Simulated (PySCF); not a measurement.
# Run report: Si2PNH8, single-point calculation

System: Si2PNH8, multiplicity 3.
Method: HF/aug-cc-pVDZ, UHF (PySCF 2.14.0).

The run did not end well. The geometry is that of the parent species in another charge or spin state. The geometry comes from this level: GFN2-xTB.

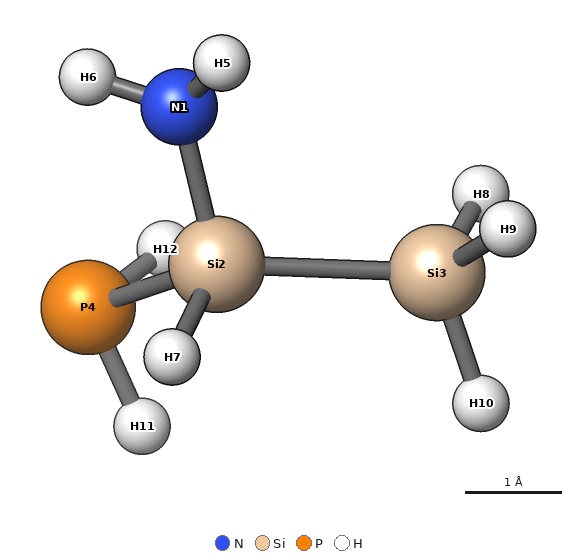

*The structure (ball-and-stick view, seen at a tilt; atoms are numbered from 1 in the order of the input).*

Bond lengths as drawn: H–N 1.01 Å, H–P 1.38 Å, H–Si 1.47 to 1.48 Å, N–Si 1.73 Å, P–Si 2.25 Å and Si–Si 2.32 Å.

The input (job.py):
```python
from pyscf import gto

mol = gto.M(
    atom=[
    ('N', (-1.053600, 1.310500, 0.842550)),
    ('Si', (0.365570, 0.431390, 0.400670)),
    ('Si', (0.073400, -0.263630, -1.795510)),
    ('P', (0.475090, -1.155920, 1.991800)),
    ('H', (-1.327650, 2.116010, 0.305060)),
    ('H', (-1.256750, 1.460470, 1.818710)),
    ('H', (1.625110, 1.189830, 0.605970)),
    ('H', (-1.076020, -1.154030, -1.984950)),
    ('H', (-0.125500, 0.876620, -2.695290)),
    ('H', (1.241450, -0.994050, -2.297200)),
    ('H', (1.522500, -1.827730, 1.392180)),
    ('H', (-0.463610, -1.989460, 1.416010)),
],
    verbose=3,
    spin=2,
    max_memory=40,
    basis='aug-cc-pvdz',
)

mf = mol.UHF()
mf.direct_scf_tol = 1e-08
mf.max_cycle = 60
mf.conv_tol = 1e-08
mf.kernel()

e_final = mf.e_tot
print('E(%s) = %.9f' % ('HF', e_final))
```

Launch command:
```bash
OMP_NUM_THREADS=1 python job.py
```

The program's output:
```
WARN: HOMO 0.0217685050772345 >= LUMO -0.256783692034799

WARN: HOMO -0.102756247976918 >= LUMO -0.228729724815007

WARN: HOMO -0.0968458014205891 >= LUMO -0.160242882024996

WARN: HOMO -0.0990034134600757 >= LUMO -0.138783868251319

WARN: HOMO -0.102952228326638 >= LUMO -0.13079838082498

WARN: HOMO -0.10497923328557 >= LUMO -0.121093945777768

WARN: HOMO -0.108977079673041 >= LUMO -0.109802105280134

SCF not converged.
SCF energy = -977.548203190506 after 60 cycles  <S^2> = 2.0211271  2S+1 = 3.0140518
E(HF) = -977.548203191
```

What the run reported:

| quantity | value |
| --- | --- |
| outcome | not converged |
| total energy | −977.548203 hartree |
| basis functions | 176 |
| ⟨S²⟩ | 2.021 |
| dipole moment | 1.72 D |
| hardware | 1 thread of Arm Neoverse V1, 24 GiB of memory available, shared host |
| wall time | 4.9 min |
| peak memory | 0.13 GiB |

The run did not converge. Its last values are not results.
